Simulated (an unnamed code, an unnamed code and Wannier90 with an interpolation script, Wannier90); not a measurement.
## G0W0 band structure of BP (honeycomb monolayer)

G0W0 gives levels on a mesh alone; what do the bands of BP (honeycomb monolayer) look like between the points?

Program: the unnamed code. Level of theory: PBE, Wannier functions and G0W0, plane waves, PAW. Results are calculated unless marked as measured.

**1. Starting point**

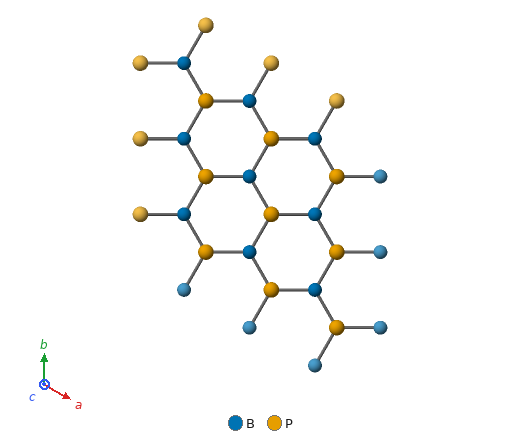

The starting structure, seen from above (boron blue, phosphorus orange). 3×3×1 cells are drawn. Some periodic images of atoms are drawn too.

The cell holds 2 atoms: 1 B and 1 P. Its edges and angles: a = 3.214 Å, b = 3.214 Å, c = 23.200 Å, α = 90.0°, β = 90.0°, γ = 120.0°. Vacuum lies along c.

The structure was relaxed with PBE. The structure was generated from a model, not taken from a measurement. The runs that relaxed it are not among those shown. The default PAW set here is soft_2. Its files were made with PBE. The Coulomb interaction is cut off across the vacuum.

**2. PBE bands**

The cheap functional maps the bands first; the places of the edges decide which points the dearer methods must see.

This step: DFT, PBE, plane waves, PAW.

input.yaml reads:

```yaml
crystal:
  lattice:
    - [3.2141843468, 0.0, 0.0]
    - [-1.6070921734, 2.7835652968, 0.0]
    - [0.0, 0.0, 23.2]
  atoms:
    - { symbol: B, position: [0.3333333333, 0.6666666667, 0.5000000158] }
    - { symbol: P, position: [0.6666666667, 0.3333333333, 0.4999999842] }
  periodic: [true, true, false]
kpoints:
  mp_grid: { grid: [12, 12, 1] }
  band_path:
    path:
      - [0, 0, 0]
      - [0.5, 0, 0]
      - [0.3333333333333, 0.3333333333333, 0]
      - [0, 0, 0]
    npoints: 10
hamiltonian:
  xc: pbe
scf:
  occupations: { method: fermi_dirac, width: 0.02 }
  n_extra_bands: 101
output:
  eigenvalues: true
  fatbands: true
  write_density: true
  write_potential: true
  elf: true
  volumetric_format: npy
```

Run with:

```console
> dft run input.yaml --threads 12 --pin off --max-ram 22118MiB --backend cpu --events-out ev --progress --plain --runs-dir out
```

Numbers of over 12 decimals in the logs are rounded to 6 here.

Output:

```text
scf.n_extra_bands = 101 over 4 filled bands (N_el = 8.0): the run solves 105 bands
Engine: dft, aarch64-unknown-linux-gnu
Pseudopotentials: kind: paw
Pseudopotential: B, paw, valence charge 3, recommended cutoff 420 eV (normal), B.paw
Pseudopotential: P, paw, valence charge 5, recommended cutoff 420 eV (normal), P.paw
Functional definition: PBE
  parameter kappa = 0.804
  parameter beta = 0.066725
  exchange = pbe_x(kappa = kappa, mu = beta*pi^2/3)
  correlation = pbe_c(beta = beta)
Crystal: 2 atoms, lattice volume = 207.568 Å³
Basis set: ecut = 420 eV, 4097 PW (Γ)
Bands: 105, of which v1, the nominal top of the filled ones, is band 4 counted from 1 (3 counted from 0)
Symmetry: 12 space group operations
Space group: P-6m2 (ITA 187), of the structure as read, at distance tolerance 5.9e-5 Å
k-points: 19 of 144 (time reversal used)
Non-local potential: B, projectors of the file, l = 0: 2, l = 1: 2, l = 2: 1
Non-local potential: P, projectors of the file, l = 0: 2, l = 1: 2, l = 2: 2
PAW form: soft (Blöchl's): semilocal exchange-correlation on the pseudo side does not see the compensation charge
PAW one-centre angular grid: B, 110 points (default); XC on 64 Gauss nodes
PAW one-centre angular grid: P, 110 points (default); XC on 64 Gauss nodes
Initial density: superposition of atomic densities (neutral atoms: chi_scale 0, normalization atom), corrected by the library's trained network
Initial wavefunctions: pseudopotential atomic-orbital guess
Functional: x = pbe(κ = 0.804, μ = 0.219515), c = pbe(β = 0.066725)
SCF iter   1: F=—  HF=-911.682575 eV  |F-HF|=—  |Δ(HF+E_count)|=         —  Δρ=7.89e-4  dr2=1.46e-3  ethr=1.77e-3  ⟨swp⟩=7.0  Hψ=10156  notcnv=0  defer=1441
preconditioner: auto → none  [insulator: Δε(μ)=0.864 eV  Ē_g=30.924 eV  σ=0.020 eV  W_gap=1.00  n_scr=10 (ndim 8)  ℏωp=7.3 eV  f_vac=0.779  D(μ)=0.00/eV (n_scr^D=0)  ε∞_Penn≈1.1]
SCF iter   2: F=—  HF=-911.683392 eV  |F-HF|=—  |Δ(HF+E_count)|=   8.17e-4  Δρ=3.51e-4  dr2=2.48e-4  ethr=1.83e-5  ⟨swp⟩=3.6  Hψ=2607  notcnv=0  defer=1789
SCF iter   3: F=—  HF=-911.683773 eV  |F-HF|=—  |Δ(HF+E_count)|=   3.81e-4  Δρ=9.80e-5  dr2=2.67e-5  ethr=3.11e-6  ⟨swp⟩=2.7  Hψ=411  notcnv=0  defer=1789
SCF iter   4: F=—  HF=-911.683792 eV  |F-HF|=—  |Δ(HF+E_count)|=   1.87e-5  Δρ=1.35e-4  dr2=5.47e-5  ethr=3.34e-7  ⟨swp⟩=3.0  Hψ=1614  notcnv=0  defer=1789
SCF iter   5: F=—  HF=-911.683781 eV  |F-HF|=—  |Δ(HF+E_count)|=   1.13e-5  Δρ=5.85e-5  dr2=1.03e-5  ethr=3.34e-7  ⟨swp⟩=2.4  Hψ=415  notcnv=0  defer=1789
SCF iter   6: F=—  HF=-911.683779 eV  |F-HF|=—  |Δ(HF+E_count)|=   2.01e-6  Δρ=1.50e-5  dr2=6.86e-7  ethr=1.29e-7  ⟨swp⟩=2.6  Hψ=432  notcnv=0  defer=1789
SCF iter   7: F=-911.683779 eV  HF=-911.683779 eV  |F-HF|=1.87e-9  |Δ(HF+E_count)|=   4.61e-8  Δρ=8.03e-7  dr2=1.55e-9  ethr=1.25e-9  ⟨swp⟩=20.3  Hψ=25788  notcnv=0
SCF 1 converged in 7 iterations: F = -911.683779 eV  dr2 = 1.55e-9
[...]
NSCF: frozen V_eff on 31 k-points
WARN: The output density's exchange-correlation potential varies sharply where the density is thin. Do not read a vacuum level from v_tot or v_xc, or from such a field of the output density. On a cell that repeats whose density bears no net charge and no dipole along the vacuum's axis use v_es (v_loc + v_h of the components); under efield.dipole_correction with no amplitude use v_es + v_field, which holds any externa [...]
SCF converged after 7 iterations
Free energy (F): -911.683779 eV
Harris-Foulkes:  -911.683779 eV  (|F-HF|=1.87e-9)
Internal energy: -911.683779 eV  (E = F + TS)
E sigma→0 (E₀):  -911.683779 eV
Fermi energy:    -4.675400 eV
--- Per-component energies (eV) ---
  E_band       = -89.101640
  E_kinetic    = 118.405394
  E_local      = -3429.362678  (includes V_loc(G=0)·N_el)
  E_nonlocal   = 45.927365
  E_hartree    = 1642.065674
  E_xc         = -92.983873
  E_vxc        = -97.885429  (∫ρ·V_xc dr)
  E_paw        = -648.085348  (= ΣΔE_a)
  E_vpaw       = -10.317407  (= ΣTr[D̂ρ^β])
  E_aug_tail   = 0.000000  (compensation charges beyond the density's cutoff)
  E_ewald      = 1452.349686
  E_smearing   = -0.000000  (= −TS)
  E_closure    = 0.000000  (closes the sum)
  Σ components = -911.683779   (vs F -911.683779, Δ=0.00e0)
--- Band table (eV; the first three rows and the last of 19) ---
  k-point 0: bands = [-18.8003, -9.2580, -6.7858, -6.7858, -1.3601 (-1.3602°), -0.4769 (-0.4769°), -0.4769 (-0.4769°), -0.2331 (-0.2504°), ... 97 higher]
  k-point 1: bands = [-18.6949, -9.1436, -7.3219, -6.9894, -1.2435 (-1.2436°), -0.6633 (-0.6633°), -0.1012 (-0.1183°), -0.0493 (-0.0493°), ... 97 higher]
  k-point 2: bands = [-18.3819, -8.8032, -8.5833, -7.4600, -1.1791 (-1.1791°), -0.7600 (-0.7601°), 0.2918 (0.2758°), 1.0226, ... 97 higher]
  k-point 18: bands = [-15.3800, -13.0331, -11.3814, -5.1240, -4.2268, 1.2582, 2.1458, 3.3189, ... 97 higher]
  ° read free of the cell's end (the report's vacuum.weakly_bound_levels)
```

Run time: 13 s. Hardware: 12 threads of Arm Neoverse V2, shared host; peak memory 1.7 GiB.

Numbers from this step:

```yaml
filled_bands: 4
gap: 0.8972 eV
valence_top_at: K
conduction_bottom_at: K
least_direct_gap: 0.8972 eV
```

The gap is direct, at (0.333, 0.333, 0.000).

The electronic bands at the labelled points (eV, zero at the top of the highest nominally filled band; v1 is the highest filled band, c1 the lowest empty one):

```
point      v4     v3     v2     v1    c1    c2    c3    c4
    Γ  -13.68  -4.13  -1.66  -1.66  3.76  4.65  4.65  4.89
    M  -10.89  -8.32  -3.64  -1.05  1.47  2.83  7.83  8.78
    K  -10.26  -7.91  -6.26   0.00  0.90  6.38  7.27  8.44
    Γ  -13.68  -4.13  -1.66  -1.66  3.76  4.65  4.65  4.89
```

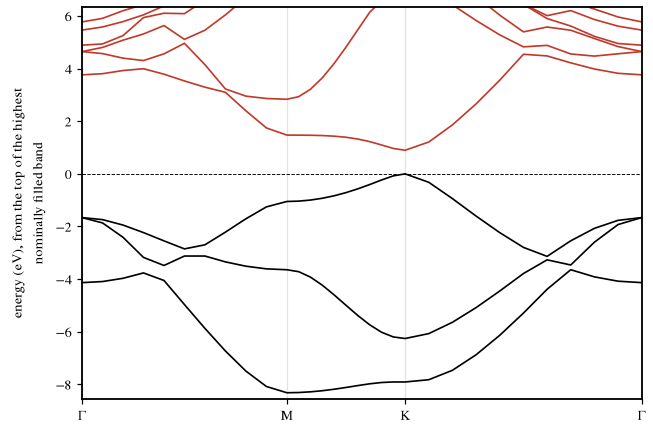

Electronic bands along the path; lines of filled and empty bands in two colours.

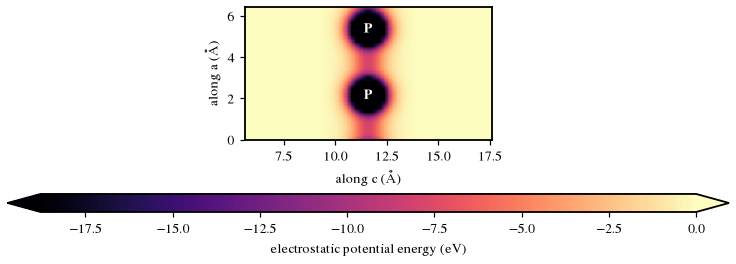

Electrostatic potential energy in the ca plane at fractional y = 0.333, with atoms of P within 0.2 Å of it. With pseudopotentials it is smooth inside the atoms' cores, unlike the true potential. The far vacuum is left out of the map.

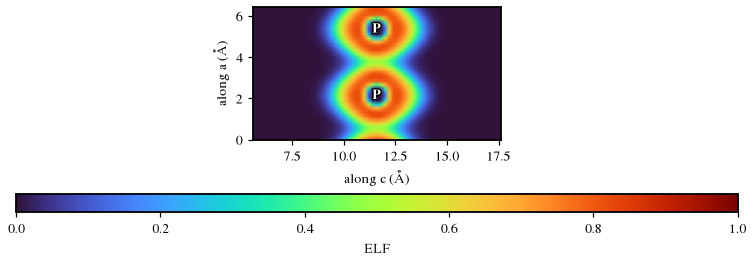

ELF in the ca plane at fractional y = 0.333, with atoms of P within 0.2 Å of it. It is the smooth field of the valence electrons, not physical close to the nuclei. The far vacuum is left out of the map.

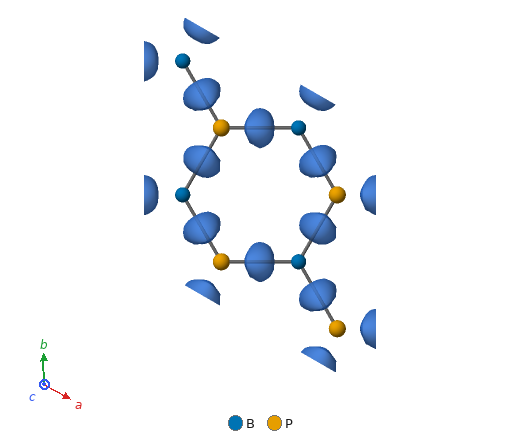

Surface of ELF = 0.85. 2×2×1 cells are drawn.

**3. Overlaps and projections on 24×24×1**

This step: overlaps and projections of PBE states for Wannier90, plane waves, PAW.

input.yaml, the sections that differ from step 2:

```yaml
kpoints:
  mp_grid: { grid: [12, 12, 1] }
scf:
  occupations: { method: fixed }
  n_extra_bands: 101
output:
  wannier:
    kmesh: [24, 24, 1]
    projections: [{ species: B, l: p, shell: 2 }, { species: P, l: p, shell: 3 }]
    minimise: false
    seedname: w
    disentanglement: { window: [-13.59, 13.93], frozen_window: [-13.59, -2.33] }
# crystal, hamiltonian: as in step 2
```

Output:

```text
[...]
Crystal: 2 atoms, lattice volume = 207.568 Å³
Basis set: ecut = 420 eV, 4097 PW (Γ)
Bands: 105, of which v1, the nominal top of the filled ones, is band 4 counted from 1 (3 counted from 0)
Symmetry: 12 space group operations
[...]
k-points: 19 of 144 (time reversal used)
[...]
k-point 1: bands = [-18.6949, -9.1436, -7.3219, -6.9894, -1.2438 (-1.2439°), -0.6633 (-0.6634°), -0.1043 (-0.1216°), -0.0493 (-0.0493°), ... 97 higher]
  k-point 2: bands = [-18.3819, -8.8032, -8.5833, -7.4600, -1.1791 (-1.1791°), -0.7602 (-0.7604°), 0.2888 (0.2726°), 1.0142, ... 97 higher]
  k-point 18: bands = [-15.3800, -13.0331, -11.3814, -5.1240, -4.2268, 1.2582, 2.1458, 3.3189, ... 97 higher]
  ° read free of the cell's end (the report's vacuum.weakly_bound_levels)
[key lines of the parts left out:]
SCF converged after 7 iterations
Free energy (F): -911.683779 eV
Fermi energy:    -5.123978 eV
```

Wall time 27 s (12 threads); peak memory 4.4 GiB; 4.6 min of CPU time.

(Part 1 of 3 ends here.)

[Paths, hosts, dates, memory and timing lines, banners, echoed tables and standing remarks are left out of the program output.]

[Logs are printed without paths, hosts, clocks, repeated set-up lines and the standing remarks that a program may print on its own settings, such as how far it seeks lower states.]

[Runs of the session that timed out or met a known fault of the program may be left out.]

[Hosts, paths, dates, database ids (printed as entryN), source tags and the programs' standing remarks are cut or masked in the printed files.]
